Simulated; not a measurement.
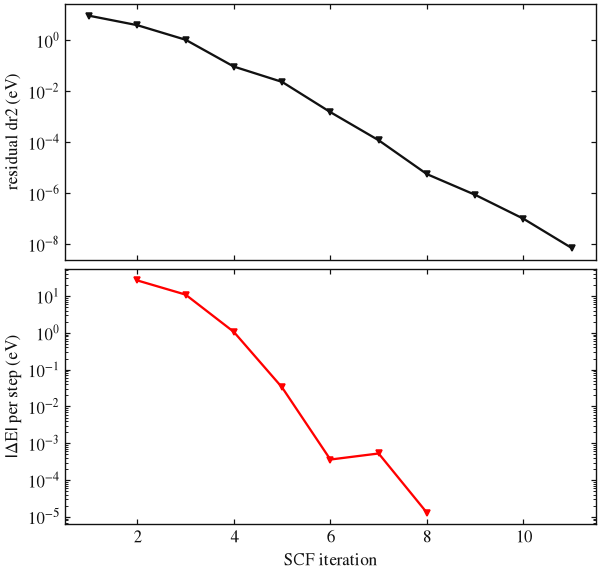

The plot shows the SCF iterations of a calculation: density residual dr2, step-to-step change of the Harris–Foulkes energy. Energy differences below 3 × 10⁻⁶ eV aren't drawn.

MgZn3O4 (8 atoms in the cell), run with an electronic-structure code.

```
crystal:
  lattice:
    - [4.3133045233, 0.0, 0.0]
    - [0.0, 4.3133045233, 0.0]
    - [0.0, 0.0, 4.3133045233]
  atoms:
    - { symbol: Mg, position: [0.0, 0.0, 0.0] }
    - { symbol: Zn, position: [0.5, 0.0, 0.5] }
    - { symbol: Zn, position: [0.5, 0.5, 0.0] }
    - { symbol: Zn, position: [0.0, 0.5, 0.5] }
    - { symbol: O, position: [0.0, 0.5, 0.0] }
    - { symbol: O, position: [0.5, 0.5, 0.5] }
    - { symbol: O, position: [0.0, 0.0, 0.5] }
    - { symbol: O, position: [0.5, 0.0, 0.0] }
basis:
  ecutwfc: 420
kpoints:
  mp_grid: { grid: [6, 6, 6] }
hamiltonian:
  xc: pbe
  hubbard: { sites: [{ species: O, l: p, u_eff: 40.0 }] }
scf:
  occupations: { method: gaussian, width: 0.02 }
  max_iter: 75
output:
  forces: true
  eigenvalues: true
  stress: true
```

Command:
```bash
dft run input.yaml --threads 1 --pin off --max-ram 2560MiB --backend cpu --events-out ev --progress --plain --runs-dir out
```

Q: How did this run end?

A: It converged, after 11 iterations. The residual falls at every step. From the first spectrum the program read the system as an insulator and chose the Resta preconditioner.

Q: Read the residual at the first and at the last step drawn.

A: It starts near 9 and ends near 7 × 10⁻⁹ eV.

Q: Is anything amiss with this input?

A: The input holds a fault (an enormous or negative U). The SCF closed all the same, which doesn't make the results meaningful for the real system.

Timing: the run behind this (8 atoms in its input) needed 3.9 s of wall time on one thread of Intel Xeon 6975P-C (Granite Rapids), with a peak memory of 0.45 GiB. The host was shared, so the time is rough. The program was a development build.
